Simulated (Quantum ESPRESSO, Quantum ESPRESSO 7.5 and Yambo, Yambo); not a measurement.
# PtSeS (1T monolayer (Janus)): one start, several treatments of the self-energy

Aim: compare treatments of exchange, screening and correlation for the gap of PtSeS (1T monolayer (Janus)).

Method: PBE and many-body steps on it, plane waves, in Quantum ESPRESSO 7.5 and Yambo 5.3.0.

### Step 1. Starting point

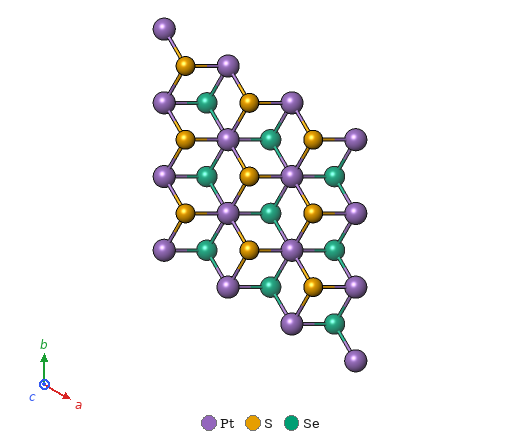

The starting structure, seen from above (platinum purple, sulfur orange, selenium teal). 3×3×1 cells are drawn. Some periodic images of atoms are drawn too.

The cell holds 3 atoms: 1 Pt, 1 S and 1 Se. Its edges and angles: a = 3.660 Å, b = 3.660 Å, c = 15.000 Å, α = 90.0°, β = 90.0°, γ = 120.0°. Vacuum lies along c.

The structure was relaxed with PBE. The runs that relaxed it are not among those shown. Spin-orbit coupling is left out unless a step names it.

### Step 2. Empty states on the mesh, 6×6×1 mesh, 255 bands

This step: Quantum ESPRESSO 7.5; DFT, PBE, plane waves, norm-conserving pseudopotentials.

The sums over transitions need many empty states on a uniform mesh; this step solves for them.

Input file pw.in:

```
&control
  calculation = 'nscf'
  prefix = 'x'
  outdir = 'o'
  pseudo_dir = 'pseudo'
/
&system
  ibrav = 0
  nat = 3
  ntyp = 3
  ecutwfc = 104.0
  nbnd = 255
  force_symmorphic = .true.
/
&electrons
  conv_thr = 1e-9
  electron_maxstep = 80
  diago_full_acc = .true.
  diago_thr_init = 5e-6
/
ATOMIC_SPECIES
  Pt 195.08 Pt.upf
  S 32.06 S.upf
  Se 78.971 Se.upf
CELL_PARAMETERS angstrom
  3.6599957729 0.0000000003 0.0000000000
  -1.8299978867 3.1696493169 0.0000000000
  0.0000000000 0.0000000000 15.0000000000
ATOMIC_POSITIONS crystal
  Pt 0.0000000000 0.0000000000 0.5029060176
  S 0.3333333333 0.6666666667 0.5831882860
  Se 0.6666666667 0.3333333333 0.4139056965
K_POINTS automatic
  6 6 1 0 0 0
```

The run is started by

```
> OMP_NUM_THREADS=1 mpirun -n 4 pw.x -nk 4 -in pw.in > pw.out
```

What it wrote:

```text
Program PWSCF v.7.5 starts

     This program is part of the open-source Quantum ESPRESSO suite
     for quantum simulation of materials; please cite
         "P. Giannozzi et al., J. Phys.:Condens. Matter 21 395502 (2009);
         "P. Giannozzi et al., J. Phys.:Condens. Matter 29 465901 (2017);
         "P. Giannozzi et al., J. Chem. Phys. 152 154105 (2020);
     in publications or presentations arising from this work. More details at

     Atomic positions and unit cell read from directory:
     o/x.save/

     Message from routine setup:
[...]
26.1632  26.3867  26.7182  26.8693  27.1971  27.2411  27.4915  27.7361
     [... 20 further rows ...]
    66.6495  66.7518  67.2315  67.3872  67.6046  67.7169  67.8153  67.8863
    67.9399  68.3264  68.3463  68.6386  68.9674  69.4553  69.5371

          k = 0.0000-0.5774 0.0000 ( 21044 PWs)   bands (ev):

     [... further k-points ...]

     highest occupied, lowest unoccupied level (ev):    -0.0754    1.6089

     XML data file, pseudopotentials, collected wavefunctions

=------------------------------------------------------------------------------=
   JOB DONE.
=------------------------------------------------------------------------------=
```

It took 2.3 min on 4 MPI ranks of Arm Neoverse V1, shared host; peak memory 2.1 GiB.

This step gave:

* gap: 1.684 eV
* k of the valence top: 0.1667, 0.1667, 0
* k of the conduction bottom: 0.3333, 0.3333, 0
* least direct gap: 1.805 eV
* k points computed: 7
* lowest point of the top converged band, above the valence top: 67.6312 eV

On this mesh the gap is 1.684 eV.

The density comes from a self-consistent run that is not shown.

### Step 3. Conversion and set-up

This step: Yambo 5.3.0; conversion and set-up on PBE, plane waves, norm-conserving pseudopotentials.

The states are converted to the many-body program's format and the q mesh is built.

The run is started by

```
> (cd o/x.save; p2y > p2y.log; mv SAVE ../..); yambo > setup.log
```

What it wrote:

```text
 Yambo, version 5.3.0

 [02] CORE Variables Setup
 =========================

  [02.01] Unit cells
  ==================

  Cell kind             :  HCP
  Atoms in the cell     :  Pt  S  Se
  number of Pt atoms    :  1
  number of S  atoms    :  1
  number of Se atoms    :  1

  List of atomic masses
  Mass of Pt    :  195.0800
  Mass of S     :  32.06000
  Mass of Se    :  78.97100

  List of atomic coordinates    : [cc]
  Pt1       :   0.00000   0.00000  14.25532  order 1
  S1       : -0.66077E-09   3.9932       16.531      order 2
[...]
BZ  Q-points                                      :   36

 K/Q-points units:
 rlu = crystal or reduced units; cc = cartesian coordinates; iku = interal k-units

 Q [1]          [rlu]:  0.000000  0.000000  0.000000
 Q [2]          [rlu]:  0.30615E-17  0.16667       0.0000
 Q [3]          [rlu]:  0.61230E-17  0.33333       0.0000
 Q [4]          [rlu]: -0.91846E-17 -0.50000       0.0000
 Q [5]          [rlu]:  0.166667  0.166667  0.000000
 Q [6]          [rlu]:  0.166667  0.333333  0.000000
 Q [7]          [rlu]:  0.333333  0.333333  0.000000

  [03.01] X indexes
  =================

   [03.01.01] Sigma indexes
   ========================

 [06] Game Over & Game summary
```

### Step 4. G0W0, Godby-Needs plasmon pole

Now the one-shot GW correction: screening in the RPA, then the self-energy of the levels asked for.

This step: G0W0 on PBE, plane waves, norm-conserving pseudopotentials.

Input file gw2.in:

```
HF_and_locXC
gw0
dyson
ppa
em1d
rim_cut
rim_w
RandQpts= 3000000
RandGvec= 100 RL
CUTGeo= "slab z"
RandGvecW= 9 RL
EXXRLvcs= 104 Ry
VXCRLvcs= 416 Ry
Chimod= "HARTREE"
% BndsRnXp
 1 | 131 |
%
NGsBlkXp= 8 Ry
% LongDrXp
 1 | 1 | 0 |
%
% GbndRnge
 1 | 131 |
%
DysSolver= "n"
ExtendOut
PPAPntXp= 27.21138 eV
% QPkrange
 5 | 5 | 23 | 26 |
 7 | 7 | 23 | 26 |
 2 | 2 | 23 | 26 |
 1 | 1 | 23 | 26 |
%
```

The run is started by

```
> OMP_NUM_THREADS=1 mpirun -n 4 yambo -F gw2.in -J gw2 -C gw2 > gw2.log
```

What it wrote:

```text
 Yambo, version 5.3.0

 [02] CORE Variables Setup
 =========================

  [... cell, symmetries and grids as in the set-up ...]

  [02.05] Energies & Occupations
  ==============================

  [X] === General ===
  [X] Electronic Temperature                        :  0.000000  0.000000 [eV K]
  [X] Bosonic    Temperature                        :  0.000000  0.000000 [eV K]
  [X] Finite Temperature mode                       : no
  [X] El. density                                   :  0.27584E+24 [cm-3]
  [X] Fermi Level                                   : -0.075448 [eV]

  [X] === Gaps and Widths ===
  [X] Conduction Band Min                           :  1.684395 [eV]
  [X] Valence Band Max                              :  0.000000 [eV]
  [X] Filled Bands                                  :  24
  [X] Empty Bands                                   :   25  255
  [X] Direct Gap                                    :  1.804681 [eV]
  [X] Direct Gap localized at k                     :  2
  [X] Indirect Gap                                  :  1.684395 [eV]
  [X] Indirect Gap between kpts                     :   5   7
  [X] Last valence band width                       :  1.320086 [eV]
  [X] 1st conduction band width                     :  1.355459 [eV]

 [03] Transferred momenta grid and indexing
 ==========================================

 IBZ Q-points                                      :   7
 BZ  Q-points                                      :   36

 K/Q-points units:
 rlu = crystal or reduced units; cc = cartesian coordinates; iku = interal k-units

 Q [1]          [rlu]:  0.000000  0.000000  0.000000
 Q [2]          [rlu]:  0.30615E-17  0.16667       0.0000
 Q [3]          [rlu]:  0.61230E-17  0.33333       0.0000
 Q [4]          [rlu]: -0.91846E-17 -0.50000       0.0000
 Q [5]          [rlu]:  0.166667  0.166667  0.000000
 Q [6]          [rlu]:  0.166667  0.333333  0.000000
 Q [7]          [rlu]:  0.333333  0.333333  0.000000

 [04] Coloumb potential Random Integration (RIM)
 ===============================================

 Performing RIM of v_slab

  [04.01] RIM initialization
  ==========================

  * Diagonal components only detected *

  8 x (sBL volume)        :  0.046940 [a.u.]
  sBZ random points       :  3000000
  Points outside the sBZ  :  24001124
  RL volume               :  0.211232 [a.u.]
  Integrated volume       :  0.211222 [a.u.]

  [04.02] RIM integrals
  =====================

  Gamma point sphere radius             :  0.041051 [a.u.]
  Points outside the sphere             :  2398760
  [Int_sBZ(q=0) 1/q^2]*(Vol_sBZ)^(-1/3) =:  7.523175
                                 should be <:  7.795600

  Summary of Coulomb integrals for non-metallic bands |Q|[au] RIM/Bare

  Q [1] 0.100000E-4 0.965054 * Q [2] 0.174831 1.013146
  Q [5] 0.302816 1.028739 * Q [3] 0.349662 1.025894
  Q [6] 0.462559 1.018154 * Q [4] 0.524493 1.015091
  Q [7] 0.605632 1.011305
  Non-periodic chartesian directions : none
  Optical renormalization            :  28.34589 [au]
  Polarizability dimension           : length

 [05] Coloumb potential CutOffslab
 =================================

 Cut directionsZ
 Slab Cutoff:Z
 Symmetry test passed : yes

 [06] Dipoles
 ============

  [06.01] Setup: observables and procedures
  =========================================

  [WARNING] [x,Vnl] slows the Dipoles computation. To neglect it rename the ns.kb_pp file

 [07] Dynamic Dielectric Matrix (PPA)
 ====================================

 [WR./gw2//ndb.pp]---------------------------------------------------------------
  Brillouin Zone Q/K grids (IBZ/BZ)                :    7   36    7   36
  RL vectors                                       :  24571 [WF]
  Coulomb cutoff potential                         : slab z
  Electronic Temperature                           :  0.000000 [K]
  Bosonic    Temperature                           :  0.000000 [K]
  PPA    diel. fun.  energies                      : Perdew, Burke & Ernzerhof(X)+Perdew, Burke & Ernzerhof(C)
[...]
<26|nlXC|26> = -13.67287  0.43572E-17 <26|lXC|26> = -17.40668  0.000000

  Corrections @ K [2] :  [eV]
 <23|nlXC|23> = -17.64015  0.53030E-18 <23|lXC|23> = -15.46729  0.18882E-15
 <24|nlXC|24> = -18.11079  0.16840E-17 <24|lXC|24> = -15.53342 -0.18882E-15
[...]
Corrections @ K [5] :  [eV]
[...]
Corrections @ K [7] :  [eV]
[...]
<24|nlXC|24> = -21.61509 -0.33392E-17 <24|lXC|24> = -17.93470  0.94408E-16
 <25|nlXC|25> = -12.76673  0.38481E-17 <25|lXC|25> = -16.25906  0.000000
 <26|nlXC|26> = -12.94528  0.55726E-20 <26|lXC|26> = -16.66239 -0.47204E-16

  [08.01] Hartree-Fock occupations report
  =======================================

  [Hartree-Fock] === General ===
  [Hartree-Fock] Electronic Temperature             :  0.000000  0.000000 [eV K]
  [Hartree-Fock] Bosonic    Temperature             :  0.000000  0.000000 [eV K]
  [Hartree-Fock] Finite Temperature mode            : no
  [Hartree-Fock] El. density                        :  0.27584E+24 [cm-3]
  [Hartree-Fock] Fermi Level                        : -0.075448 [eV]

  [Hartree-Fock] === Gaps and Widths ===
  [Hartree-Fock] Conduction Band Min                :  1.890094 [eV]
  [Hartree-Fock] Valence Band Max                   : -0.487033 [eV]
  [Hartree-Fock] Filled Bands                       :  24
  [Hartree-Fock] Empty Bands                        :   25  255
  [Hartree-Fock] Direct Gap                         :  2.377127 [eV]
  [Hartree-Fock] Direct Gap localized at k          :  3
  [Hartree-Fock] Indirect Gap                       :  2.377127 [eV]
  [Hartree-Fock] Indirect Gap between kpts          :  3  3
  [Hartree-Fock] Last valence band width            :  3.928619 [eV]
  [Hartree-Fock] 1st conduction band width          :  4.883585 [eV]

 [09] Dyson equation: Newton solver
 ==================================

  [09.01] RIM-W interpolation
  ===========================

  [WARNING] RIM-W works only for 2D semiconductors with slab cutoff
  Found compatible q grid: 2D
  q_min[ 1 ]:  0.16667      0.42445E-12   0.0000     [rlu]
   0.166667  0.083333  0.000000 [iku]
  q_min[ 2 ]:  0.30615E-17  0.16667       0.0000     [rlu]
  -0.15775E-10  0.16667       0.0000     [iku]
  G-vectors :   9
  G-vectors loaded:   63
  Number of interpolated frequencies:  2

  Evaluating coefficients q = 0
  Evaluating coefficients q = 0

  [09.02] RIM-W integrals
  =======================

  8 x (sBL volume)        :  0.046940 [a.u.]
  sBZ random points       :  3000000
  Points outside the sBZ  :  24001124
  RL volume               :  0.211232 [a.u.]
  Integrated volume       :  0.211222 [a.u.]

  [09.03] RIM integrals
  =====================

  Comparison between head Wc = W - v averages: < Wc > [au] RIM-W/RIM

   < -Wc [Q = 1] > 0.371626E-1 0.511343E-4 * < -Wc [Q = 2] > 0.005619 0.005436
   < -Wc [Q = 3] > 0.101755E-2 0.997029E-3 * < -Wc [Q = 4] > 0.341426E-3 0.337765E-3
   < -Wc [Q = 5] > 0.001491 0.001456 * < -Wc [Q = 6] > 0.481214E-3 0.475364E-3
   < -Wc [Q = 7] > 0.222034E-3 0.219553E-3

  Comparison between head Wc = W - v averages: < Wc > [au] RIM-W/RIM

   < -Wc [G = 1,G`=0] > 0.371626E-1 0.511343E-4 * < -Wc [G = 2,G`=0] >-0.002175 0.000000
   < -Wc [G = 3,G`=0] >-0.002175 0.000000 * < -Wc [G = 4,G`=0] > 0.267613E-4  0.00000
   < -Wc [G = 5,G`=0] > 0.267208E-4  0.00000 * < -Wc [G = 6,G`=0] > 0.128436E-3  0.00000
   < -Wc [G = 7,G`=0] > 0.128470E-3  0.00000 * < -Wc [G = 8,G`=0] >-0.279601E-4  0.00000
   < -Wc [G = 9,G`=0] >-0.279601E-4  0.00000

 [10] G0W0 (W PPA)
 =================

 [  GW  ] Bands range     :    1  131
 [GW/PPA] G damping       :  0.100000 [eV]

 QP @ state[ 1 ] K range:  1  2
 QP @ state[ 1 ] b range:  23  26
 QP @ state[ 2 ] K range:   5   5
 QP @ state[ 2 ] b range:  23  26
 QP @ state[ 3 ] K range:   7   7
 QP @ state[ 3 ] b range:  23  26

  Sc/G bands                                       :    1  131
  Sc/G damping                                     :  0.100000 ev
  Sc bands terminator                              : no
  Sx RL components                                 :  21009

  QP @ state[ 1 ] K range                          :  1  2
  QP @ state[ 1 ] b range                          :  23  26
  QP @ state[ 2 ] K range                          :   5   5
  QP @ state[ 2 ] b range                          :  23  26
  QP @ state[ 3 ] K range                          :   7   7
  QP @ state[ 3 ] b range                          :  23  26
  GF energies kind                                 : Perdew, Burke & Ernzerhof(X)+Perdew, Burke & Ernzerhof(C)
  GF WF`s kind                                     : Perdew, Burke & Ernzerhof(X)+Perdew, Burke & Ernzerhof(C)
  Xs energies kind                                 : Perdew, Burke & Ernzerhof(X)+Perdew, Burke & Ernzerhof(C)
  Xs WF`s kind                                     : Perdew, Burke & Ernzerhof(X)+Perdew, Burke & Ernzerhof(C)

 [14] Game Over & Game summary
```

Numbers from this step:

```
G0W0 gap on the mesh                         : 2.894 eV
starting gap on the mesh                     : 1.684 eV
k of the valence top                         : 0, 0.1667, 0
k of the conduction bottom                   : 0.3333, 0.3333, 0
least direct G0W0 gap on the computed points : 2.987 eV
Z at the valence top                         : 0.7404
Z at the conduction bottom                   : 0.7457
```

The gap on the mesh goes from 1.68 eV to 2.89 eV, a correction of +1.21 eV.

[end of part 1 of 2]

[Paths, hosts, dates, memory and timing lines, banners, echoed tables and standing remarks are left out of the program output.]

[Logs are printed without paths, hosts, clocks, repeated set-up lines and the standing remarks that a program may print on its own settings, such as how far it seeks lower states.]

[Runs of the session that timed out or met a known fault of the program may be left out.]

[Hosts, paths, dates, database ids (printed as entryN), source tags and the programs' standing remarks are cut or masked in the printed files.]
